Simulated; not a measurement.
**Run report: SiH2Cl2O2, geometry relaxation (part 1 of 2)**

SiH2Cl2O2, computed with RHF/def2-SVP.

The input holds or restrains some coordinates. It belongs to a series of runs on one base structure; here: pulled along the bonds that form and break, towards end B. Figures and captions count atoms from 1; the log counts them from 0 in places.

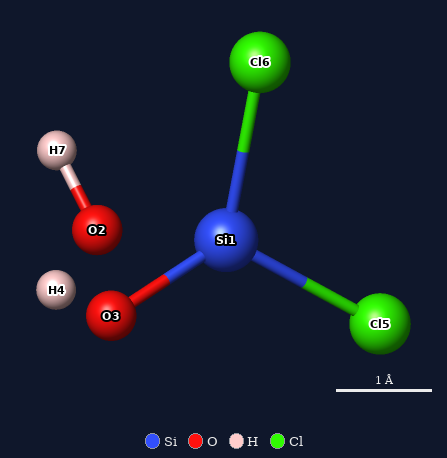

**Figure 1.** The structure as given in the input (ball-and-stick view, seen at a tilt; atoms are numbered from 1 in the order of the input).

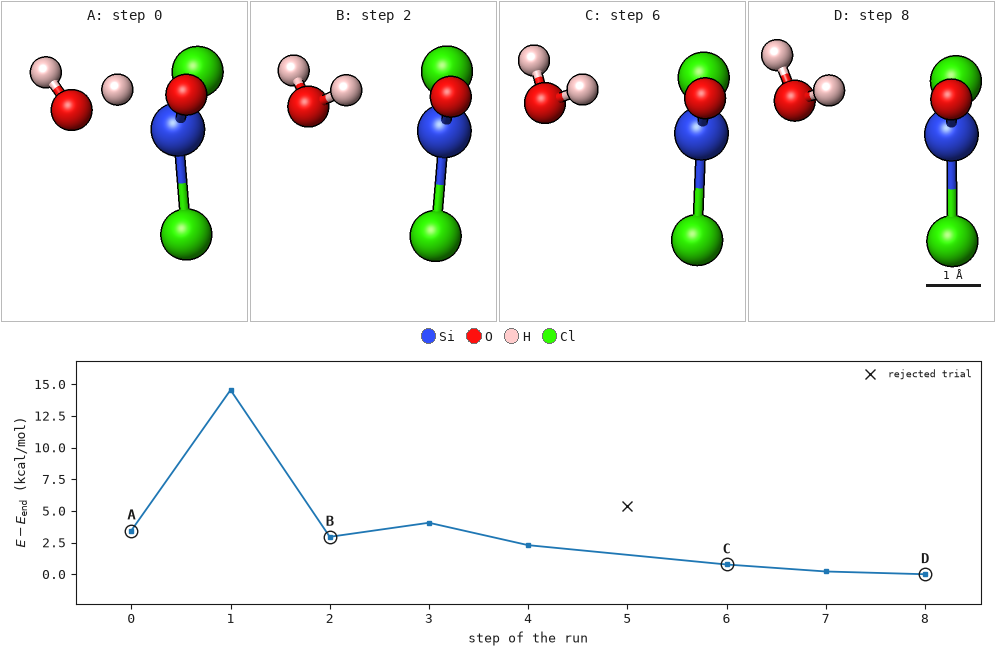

**Figure 2.** Frames of the restrained relaxation (ball-and-stick view, seen at a tilt) above the curves, on which the letters mark them (the first geometry is step 0 here and step 1 in the log).

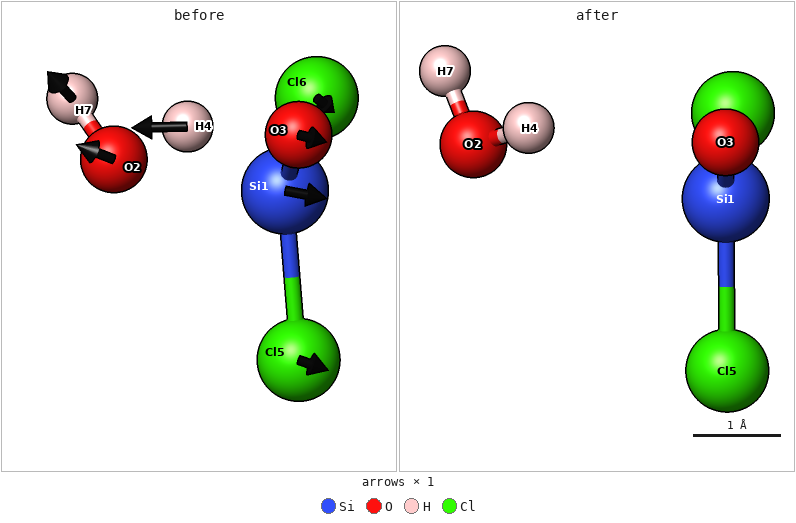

**Figure 3.** Before (left) and after (right) the restrained relaxation, at one scale (ball-and-stick view, seen at a tilt). The black arrows give the displacements, at true length. The largest move after the best rigid fit is that of H4, 0.66 Å. By element the largest moves are H 0.66 Å, Si 0.50 Å, O 0.50 Å, Cl 0.38 Å. Distances before and after: O2–H4 1.279 → 0.958 Å, Si1–O3 1.561 → 1.497 Å, Si1–Cl5 1.979 → 2.009 Å, Si1–Cl6 1.992 → 2.014 Å. New bonds form: O2–H4 (1.28 → 0.96 Å). Among the angles that change: O3–Si1–Cl6 120.5° → 124.9°, Cl5–Si1–Cl6 112.3° → 109.2°, O3–Si1–Cl5 122.9° → 125.8°. After 8 geometry steps the energy has fallen by 3.45 kcal/mol. The largest force component goes from 3.4 to 0.44 eV/Å. The line search rejected the trial step at point 5 (counted from 0) and went back. (Atoms are counted from 1 in the order of the input.)

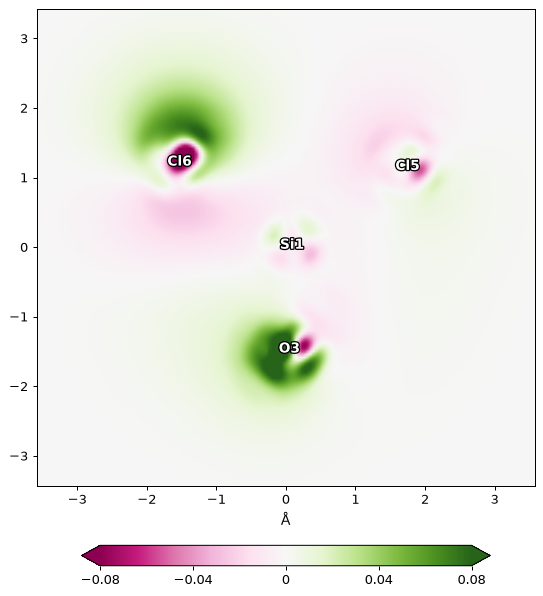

**Figure 4.** One frontier orbital on the plane of atoms O3, Si1 and Cl5 (values in Å⁻³ᐟ²; the overall sign is arbitrary). The HOMO−1, at −12.78 eV.

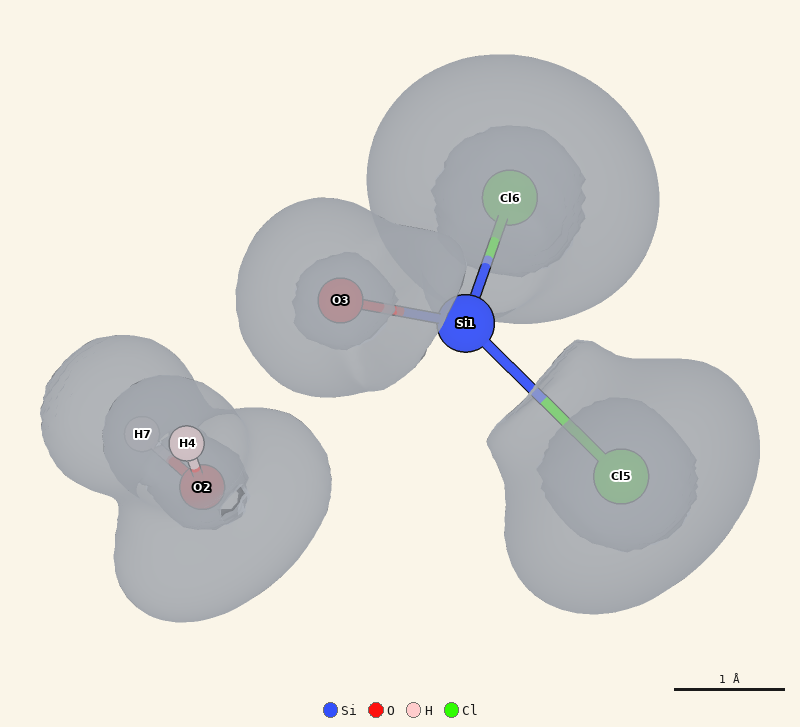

**Figure 5.** Isosurface of the electron localisation function at 0.75 (grey), seen at an oblique angle. Only the valence region is drawn (cores and ρ < 0.01 e/Å³ removed). Values along the shortest contacts: Si1···O2 (3.06 Å): the ELF is only about 0.05 between them (a non-bonded, intermolecular contact). Si–O (1.50 Å): the ELF peaks at about 0.80 between the atoms.

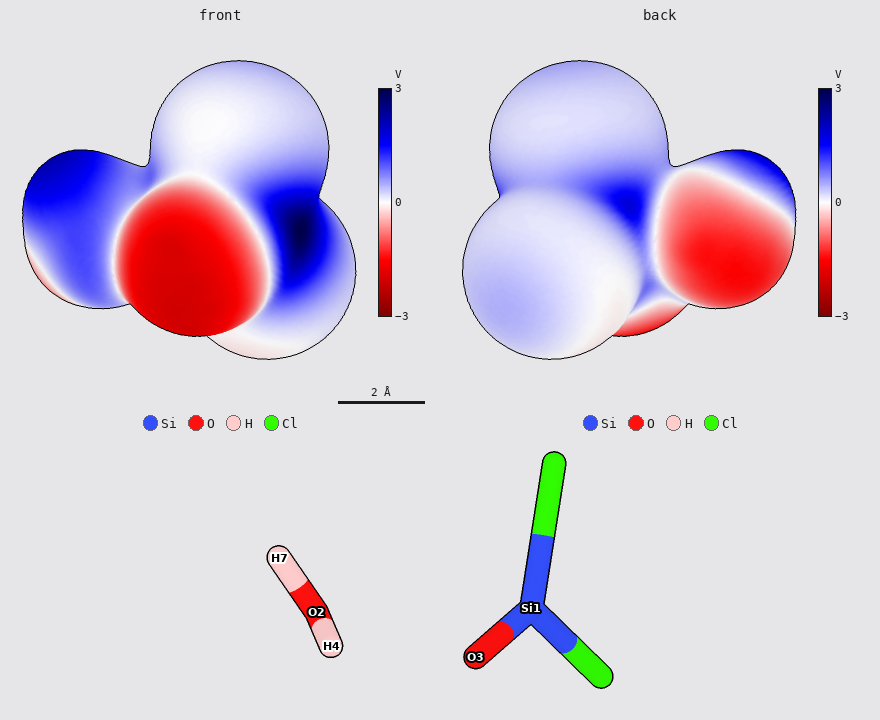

**Figure 6.** The electrostatic potential painted on the density surface at 0.001 e/bohr³, seen face on and from behind; red is negative and blue positive. The bare structure is drawn below in the same view.

The input and output of the run follow.

The input:
```yaml
crystal:
  periodic: [false, false, false]
  atoms:
    - { symbol: Si, position_ang: [0.3082, 0.1912, 0.6834] }
    - { symbol: O, position_ang: [-0.4219, 0.0447, -1.245] }
    - { symbol: O, position_ang: [1.1378, -1.0057, 0.1204] }
    - { symbol: H, position_ang: [0.4666, -0.8295, -0.9577] }
    - { symbol: Cl, position_ang: [1.0494, 2.0169, 0.8726] }
    - { symbol: Cl, position_ang: [-1.2299, -0.13, 1.9072] }
    - { symbol: H, position_ang: [-1.3102, -0.2875, -1.3808] }
basis:
  gaussian: { orbitals: def2-SVP }
hamiltonian:
  xc: hf
relax:
  f_tol: 0.15
  max_steps: 25
  restrain:
    - { distance: [3, 1], at: 0.97, k: 30.0 }
    - { distance: [0, 1], at: 3.07, k: 30.0 }
    - { distance: [3, 2], at: 2.27, k: 30.0 }
output:
  orbitals: {}
```

Launched with:
```bash
dft run input.yaml --threads 2 --pin off --max-ram 3072MiB --backend cpu --events-out ev --progress --plain --runs-dir out
```

Output:
```
The last accepted step is kept in [file] (removed where the run ends without a failure and the disk answers)
Engine: dft, x86_64-unknown-linux-gnu
Functional definition: HF
  exchange = exact_x
  correlation = 0
906 factors; integrals over basis functions are off by at most 2.9e-4 eV
mean field evaluation 1: about -36959.9454 eV, gradient 4.6e1 eV
mean field evaluation 2: about -36959.9470 eV, gradient 4.6e1 eV
mean field evaluation 4: about -36964.1331 eV, gradient 2.7e0 eV
mean field evaluation 8: about -36964.1589 eV, gradient 8.8e-2 eV
mean field -36964.15893654 eV, -1358.4077857112 hartree, gradient 7.5e-5 eV, S^2 0.000000; 0 other end points of the search recorded, 0 dependent functions left out
the calculation of the forces begins
reference -36964.15893654 eV, -1358.4077857112 hartree; 33, 33 occupied and 59, 59 virtual orbitals, 906 factors
relax step   1: F+E_penalty+E_count = -36964.15893654 eV  Δ(F+E_penalty+E_count) = +0.000e0 eV  max|allowed force component| = 3.434e0 eV/Å  E_restraint = 31.15654879 eV  max|allowed force component, restraints' pulls added| = 2.578e1 eV/Å  Δτ_max = 0.0000 Å  (27 SCF iters, accepted)
  distance H 3 - O 1 = 1.2791 Å
  distance Si 0 - O 1 = 2.0672 Å
  distance H 3 - O 2 = 1.2821 Å
these checks for a lower state are left out or cut short: starts, cluster_reference, orbital_swaps, neighbouring_geometries, increment
906 factors; integrals over basis functions are off by at most 4.7e-4 eV
mean field evaluation 16: about -36963.6779 eV, gradient 5.1e-5 eV
mean field -36963.67792937 eV, -1358.3901090236 hartree, gradient 5.1e-5 eV, S^2 0.000000; 0 other end points of the search recorded, 0 dependent functions left out
the calculation of the forces begins
reference -36963.67792937 eV, -1358.3901090236 hartree; 33, 33 occupied and 59, 59 virtual orbitals, 906 factors
relax step   2: F+E_penalty+E_count = -36963.67792937 eV  Δ(F+E_penalty+E_count) = +4.810e-1 eV  max|allowed force component| = 3.609e0 eV/Å  E_restraint = 13.17089656 eV  max|allowed force component, restraints' pulls added| = 1.862e1 eV/Å  Δτ_max = 0.1912 Å  (30 SCF iters, accepted)
  distance H 3 - O 1 = 1.1506 Å
  distance Si 0 - O 1 = 2.4078 Å
  distance H 3 - O 2 = 1.6321 Å
these checks for a lower state are left out or cut short: starts, cluster_reference, orbital_swaps, neighbouring_geometries, increment
906 factors; integrals over basis functions are off by at most 6.1e-4 eV
mean field -36964.18057598 eV, -1358.4085809456 hartree, gradient 5.3e-5 eV, S^2 0.000000; 0 other end points of the search recorded, 0 dependent functions left out
the calculation of the forces begins
reference -36964.18057598 eV, -1358.4085809456 hartree; 33, 33 occupied and 59, 59 virtual orbitals, 906 factors
relax step   3: F+E_penalty+E_count = -36964.18057598 eV  Δ(F+E_penalty+E_count) = -5.026e-1 eV  max|allowed force component| = 2.367e0 eV/Å  E_restraint = 4.15747857 eV  max|allowed force component, restraints' pulls added| = 1.062e1 eV/Å  Δτ_max = 0.1949 Å  (31 SCF iters, accepted)
  distance H 3 - O 1 = 0.9775 Å
  distance Si 0 - O 1 = 2.6577 Å
  distance H 3 - O 2 = 1.9427 Å
these checks for a lower state are left out or cut short: starts, cluster_reference, orbital_swaps, neighbouring_geometries, increment
906 factors; integrals over basis functions are off by at most 6.3e-4 eV
mean field -36964.13239808 eV, -1358.4068104405 hartree, gradient 5.2e-5 eV, S^2 0.000000; 0 other end points of the search recorded, 0 dependent functions left out
the calculation of the forces begins
reference -36964.13239808 eV, -1358.4068104405 hartree; 33, 33 occupied and 59, 59 virtual orbitals, 906 factors
relax step   4: F+E_penalty+E_count = -36964.13239808 eV  Δ(F+E_penalty+E_count) = +4.818e-2 eV  max|allowed force component| = 1.199e0 eV/Å  E_restraint = 0.07871751 eV  max|allowed force component, restraints' pulls added| = 2.304e0 eV/Å  Δτ_max = 0.1947 Å  (31 SCF iters, accepted)
  distance H 3 - O 1 = 0.9369 Å
  distance Si 0 - O 1 = 3.0060 Å
  distance H 3 - O 2 = 2.2624 Å
these checks for a lower state are left out or cut short: starts, cluster_reference, orbital_swaps, neighbouring_geometries, increment
906 factors; integrals over basis functions are off by at most 5.9e-4 eV
mean field evaluation 32: about -36964.2091 eV, gradient 2.2e-2 eV
mean field -36964.20909669 eV, -1358.4096290624 hartree, gradient 5.5e-5 eV, S^2 0.000000; 0 other end points of the search recorded, 0 dependent functions left out
the calculation of the forces begins
reference -36964.20909669 eV, -1358.4096290624 hartree; 33, 33 occupied and 59, 59 virtual orbitals, 906 factors
```

The run behind this (7 atoms in its input) took 8.3 s on 2 threads of Intel Xeon Platinum 8488C (Sapphire Rapids), with a peak memory of 0.2 GiB. The host was shared, so the time is rough. The program was a development build.
